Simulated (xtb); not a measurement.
# C2H3BF (SMILES [H]/[C]=C\BF) at GFN2-xTB

Aim: the vertical ionisation energy of C2H3BF at GFN2-xTB, from 2 runs. 

Program for the calculation: xtb 6.7.1.

13 further runs of the same task are left out: 13 set aside as unsound or not needed.

## Step 1: The structure to begin with

C2H3BF has 7 atoms, charge 0, and is taken as a doublet. As SMILES, `[H]/[C]=C\BF`. The coordinates come from a GFN2-xTB relaxation.

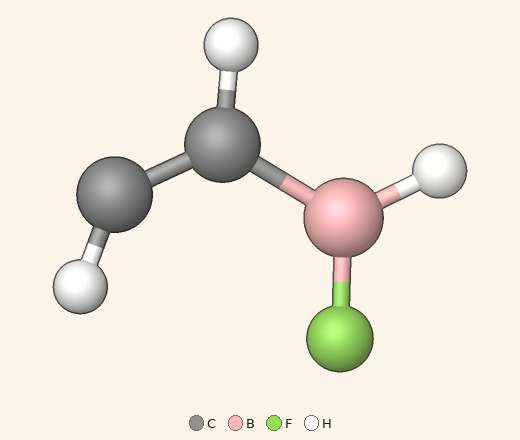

Viewed from a chosen angle; carbon grey, boron pink, fluorine green, hydrogen white.

## Step 2: Energy and forces at GFN2-xTB

Contents of geom.xyz:

```xyz
7
start
C     -1.05867000     1.08783000    -0.17031000
C     -0.02211000     0.55531000     0.41452000
B      0.63330000    -0.79647000    -0.01142000
F      0.12345000    -1.47611000    -1.01510000
H     -1.68676000     0.81283000    -0.99072000
H      0.43530000     1.06912000     1.25449000
H      1.57549000    -1.25250000     0.51853000
```

On the command line:

```bash
$ xtb geom.xyz --uhf 1 --grad --gfn 2 -P 1 | tee run.log
```

What it wrote:

```text
* xtb version 6.7.1
[...]
          :  # basis functions                  19          :
[...]
          :  # electrons                        21          :
[...]
          :  Hamiltonian                  GFN2-xTB          :
[...]
          :  net charge                          0          :
          :  unpaired electrons                  1          :
[...]
   *** convergence criteria satisfied after 12 iterations ***
[...]
         ::                     SUMMARY                     ::
         :::::::::::::::::::::::::::::::::::::::::::::::::::::
         :: total energy             -11.686113191140 Eh    ::
         :: gradient norm              0.000203974402 Eh/a0 ::
         :: HOMO-LUMO gap              1.256424307308 eV    ::
         ::.................................................::
         :: SCC energy               -11.822127435360 Eh    ::
         :: -> isotropic ES            0.033198934894 Eh    ::
         :: -> anisotropic ES          0.000780014736 Eh    ::
         :: -> anisotropic XC          0.003702204502 Eh    ::
         :: -> dispersion             -0.002543532897 Eh    ::
         :: repulsion energy           0.136014244220 Eh    ::
         :: add. restraining           0.000000000000 Eh    ::
         :: total charge              -0.000000000000 e     ::
         :::::::::::::::::::::::::::::::::::::::::::::::::::::
[...]
        11        1.0000           -0.3253168              -8.8523 (HOMO)
        12                         -0.2791441              -7.5959 (LUMO)
[...]
     #   Z          covCN         q      C6AA      α(0)
     1   6          1.911    -0.088    33.511     9.349
     2   6          2.807    -0.105    30.641     9.069
     3   5          2.564     0.375    16.833     7.018
     4   9          0.722    -0.247    11.742     4.047
     5   1          0.927     0.071     2.073     2.252
     6   1          0.925     0.065     2.139     2.287
     7   1          0.938    -0.071     4.643     3.369
[...]
     #   Z sym  total        # sym  WBO       # sym  WBO       # sym  WBO
 ---------------------------------------------------------------------------
     1   6      3.285 --     2      2.043     5      0.970     3      0.179
     2   6      3.981 --     1      2.043     3      0.976     6      0.929
     3   5      3.251 --     4      1.131     2      0.976     7      0.955
                             1      0.179
     4   9      1.209 --     3      1.131
     5   1      0.994 --     1      0.970
     6   1      0.994 --     2      0.929
     7   1      0.995 --     3      0.955
 ---------------------------------------------------------------------------
[...]
molecular dipole:
                 x           y           z       tot (Debye)
 q only:        0.186       0.244       0.364
   full:        0.160       0.109       0.235       0.775
molecular quadrupole (traceless):
[...]
          | TOTAL ENERGY              -11.686113191140 Eh   |
          | GRADIENT NORM               0.000203974402 Eh/α |
          | HOMO-LUMO GAP               1.256424307308 eV   |
           -------------------------------------------------
[...]
```

Standard error:

```text
normal termination of xtb
```

Wall time 0.021 s (1 thread of Arm Neoverse V1, shared host).

## Step 3: The singlet cation

Contents of input.xyz:

```xyz
7

C     -1.058670     1.087830    -0.170310
C     -0.022110     0.555310     0.414520
B      0.633300    -0.796470    -0.011420
F      0.123450    -1.476110    -1.015100
H     -1.686760     0.812830    -0.990720
H      0.435300     1.069120     1.254490
H      1.575490    -1.252500     0.518530
```

On the command line:

```bash
$ xtb input.xyz --gfn2 --grad -c 1 -P 1 > input.out
```

What it wrote:

```text
* xtb version 6.7.1
[...]
          :  # basis functions                  19          :
[...]
          :  # electrons                        20          :
[...]
          :  Hamiltonian                  GFN2-xTB          :
[...]
          :  net charge                          1          :
          :  unpaired electrons                  0          :
[...]
   *** convergence criteria satisfied after 13 iterations ***
[...]
         ::                     SUMMARY                     ::
         :::::::::::::::::::::::::::::::::::::::::::::::::::::
         :: total energy             -11.212537452058 Eh    ::
         :: gradient norm              0.152084456071 Eh/a0 ::
         :: HOMO-LUMO gap              2.109150002484 eV    ::
         ::.................................................::
         :: SCC energy               -11.348551696278 Eh    ::
         :: -> isotropic ES            0.149644161449 Eh    ::
         :: -> anisotropic ES         -0.016195565164 Eh    ::
         :: -> anisotropic XC          0.007294205808 Eh    ::
         :: -> dispersion             -0.001908444270 Eh    ::
         :: repulsion energy           0.136014244220 Eh    ::
         :: add. restraining           0.000000000000 Eh    ::
         :: total charge               1.000000000000 e     ::
         :::::::::::::::::::::::::::::::::::::::::::::::::::::
[...]
        10        2.0000           -0.6969996             -18.9663 (HOMO)
        11                         -0.6194898             -16.8572 (LUMO)
[...]
     #   Z          covCN         q      C6AA      α(0)
     1   6          1.911     0.112    28.340     8.597
     2   6          2.807    -0.013    28.327     8.720
     3   5          2.564     0.414    16.347     6.916
     4   9          0.722    -0.100    10.259     3.782
     5   1          0.927     0.237     0.929     1.507
     6   1          0.925     0.249     0.880     1.467
     7   1          0.938     0.101     1.776     2.084
[...]
     #   Z sym  total        # sym  WBO       # sym  WBO       # sym  WBO
 ---------------------------------------------------------------------------
     1   6      3.744 --     2      2.377     5      0.918     3      0.219
                             4      0.105
     2   6      3.956 --     1      2.377     6      0.822     3      0.732
     3   5      3.197 --     4      1.312     7      0.910     2      0.732
                             1      0.219
     4   9      1.441 --     3      1.312     1      0.105
     5   1      0.944 --     1      0.918
     6   1      0.938 --     2      0.822
     7   1      0.990 --     3      0.910
 ---------------------------------------------------------------------------
[...]
molecular dipole:
                 x           y           z       tot (Debye)
 q only:       -0.001       0.501       0.383
   full:       -0.227       0.723       0.342       2.115
molecular quadrupole (traceless):
[...]
          | TOTAL ENERGY              -11.212537452058 Eh   |
          | GRADIENT NORM               0.152084456071 Eh/α |
          | HOMO-LUMO GAP               2.109150002484 eV   |
           -------------------------------------------------
[...]
```

Standard error:

```text
normal termination of xtb
```

It took 0.021 s on 1 thread of Arm Neoverse V1, shared host.

## Step 4: Summary of results

Level: GFN2-xTB.

```
                                          quantity         value
                      doublet C2H3BF: total energy  -11.68611 Eh
                     doublet C2H3BF: dipole moment        0.78 D
       doublet C2H3BF: HOMO energy (partly filled)      -8.85 eV
                       doublet C2H3BF: LUMO energy      -7.60 eV
                 doublet C2H3BF: dispersion energy  -6.68 kJ/mol
          doublet C2H3BF: largest force on an atom    0.006 eV/Å
    doublet C2H3BF: mean polarisability (D4 model)    37.4 bohr³
                      singlet cation: total energy  -11.21254 Eh
                       singlet cation: HOMO energy     -18.97 eV
                       singlet cation: LUMO energy     -16.86 eV
                     singlet cation: HOMO–LUMO gap       2.11 eV
                 singlet cation: dispersion energy  -5.01 kJ/mol
          singlet cation: largest force on an atom    4.931 eV/Å
    singlet cation: mean polarisability (D4 model)    33.1 bohr³
vertical ionisation energy (to the singlet cation)     12.887 eV
```

What this shows: Removing an electron at fixed nuclei costs 12.89 eV (1243 kJ/mol). Only the singlet of the ionised species was computed; a triplet could lie lower. No empirical shift is applied, and without it xTB methods put this difference several eV too high. Mulliken charges (doublet C2H3BF) run from -0.25 on F4 to +0.37 on B3. Mulliken charges (singlet cation) run from -0.10 on F4 to +0.41 on B3.
